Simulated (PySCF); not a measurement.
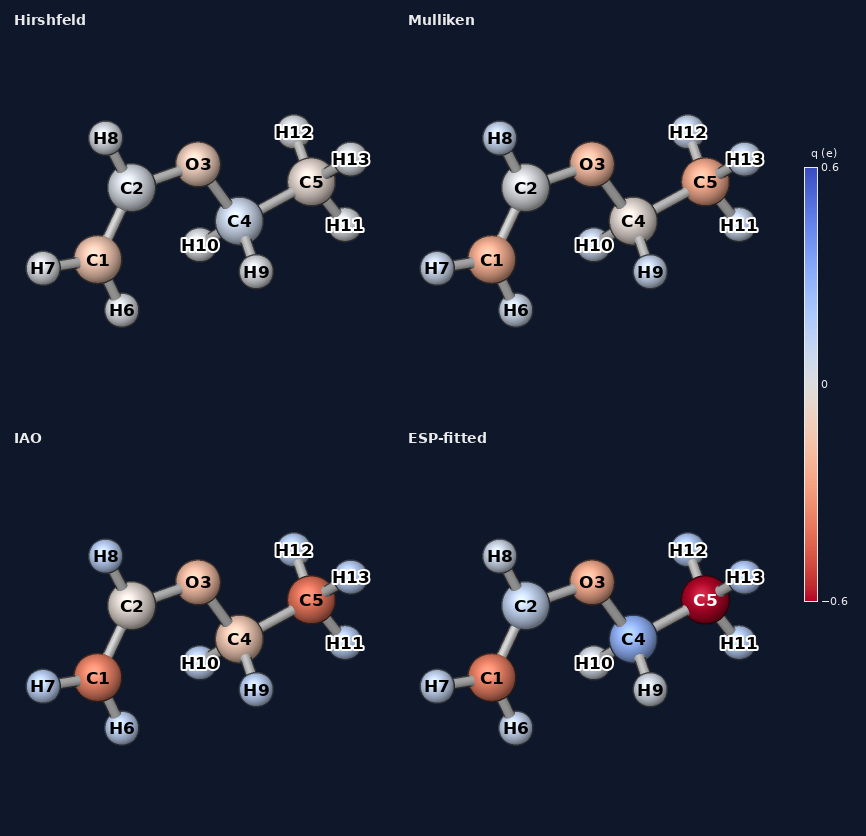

Atomic charges of one calculation by 4 schemes, on one colour scale. The computed structure is the end point of a PBE0-D3(BJ)/def2-SVP optimisation. No frequency run is at hand to confirm it as a minimum. Method: PBE0/STO-3G (PySCF 2.14.0).

### On which atom do the schemes disagree most?

On C5 (from −0.60 to −0.04 e).

List the charges (e), one line for each set of equivalent atoms.

| atom | Hirshfeld | Mulliken | IAO | ESP-fitted |
| --- | --- | --- | --- | --- |
| C1 | −0.13 | −0.23 | −0.36 | −0.37 |
| C2 | 0.03 | 0.01 | −0.03 | 0.10 |
| O3 | −0.10 | −0.19 | −0.17 | −0.24 |
| C4 | 0.07 | −0.03 | −0.12 | 0.27 |
| C5 | −0.04 | −0.24 | −0.40 | −0.60 |
| H6 | 0.02 | 0.07 | 0.12 | 0.10 |
| H7 | 0.02 | 0.08 | 0.13 | 0.11 |
| H8 | 0.03 | 0.09 | 0.14 | 0.07 |
| H9, H10 | 0.02 | 0.08 | 0.13 | 0.04 |
| H11 | 0.02 | 0.09 | 0.14 | 0.15 |
| H12, H13 | 0.02 | 0.09 | 0.14 | 0.17 |

The PBE0/STO-3G NMR shielding run behind this (13 atoms in its input) took 2.7 s (wall time) on one thread (processor not recorded).
